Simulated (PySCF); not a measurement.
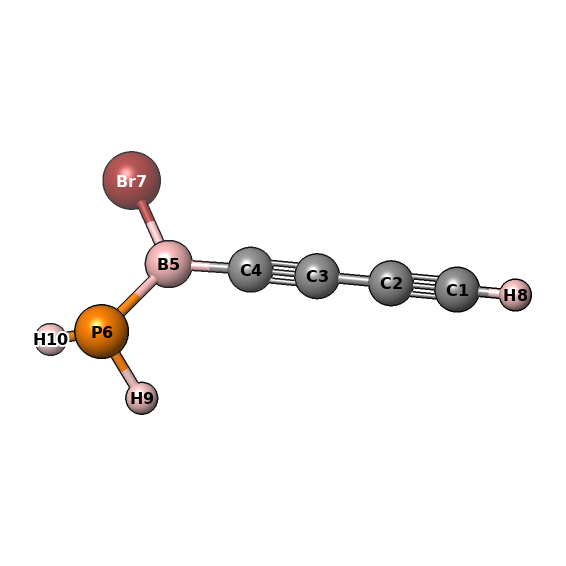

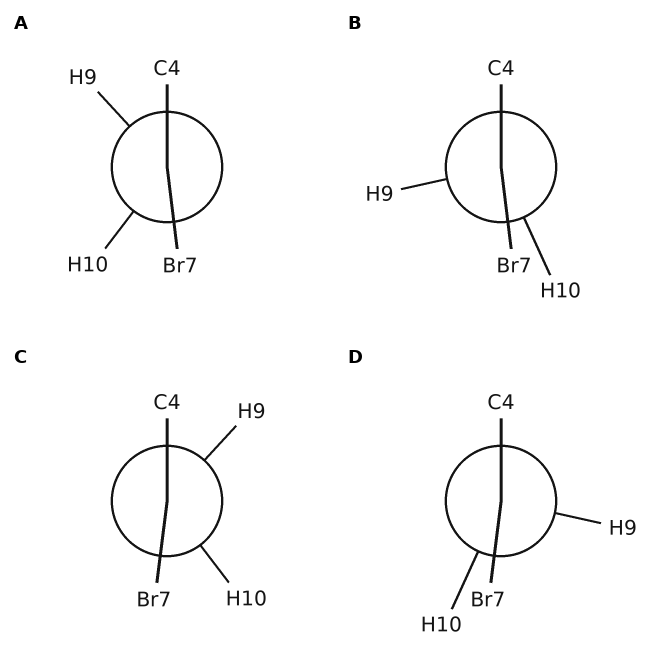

Atoms fade into the background with distance from the viewer. Bonds that would overlap in a projection are set slightly apart. The computed structure is the end point of a PBE0-D3(BJ)/def2-SVP optimisation. No frequency run is at hand to confirm it as a minimum.

Q: Which Newman projection shows the view along B5–P6, with B5 in front?

A: A. The torsion angle Br7–B5–P6–H9 is 145°, anticlinal.

Timing: the PBE0-D3(BJ)/def2-SVP geometry optimisation behind this (10 atoms in its input) needed 63 s (wall time) on one thread of Arm Neoverse V2, with a peak memory of 0.54 GiB. The host was shared with other jobs, which can slow a run.
